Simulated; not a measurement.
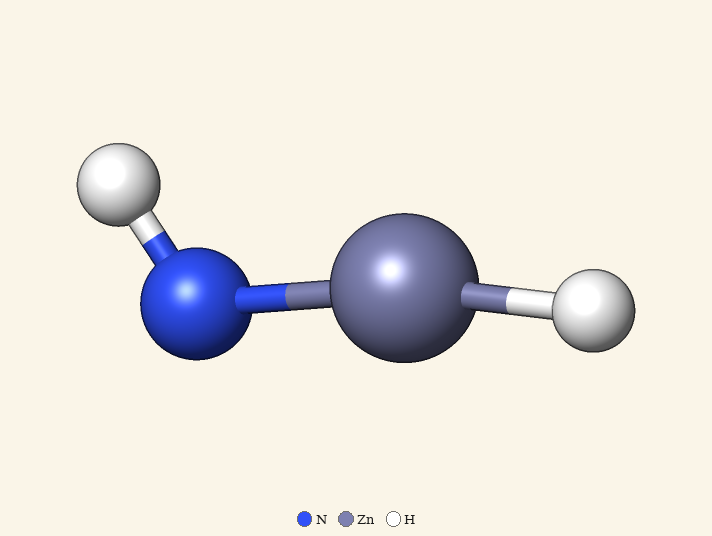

State: charge −1, singlet. The geometry was computed by an optimisation with PBE0-D4/def2-TZVPD. No frequency run is at hand to confirm it as a minimum. Method: RHF-CCSD(T), frozen core with 3s3p of Cu, Zn/def2-TZVPPD.

Computed properties:

The species is H₂NZn⁻ (`[NH-][ZnH]`).
- T1 diagnostic: 0.025

The run behind this (4 atoms in its input) took 8 s of wall time on 2 threads of Arm Neoverse V1. The host was shared with other jobs. The program was a development build.
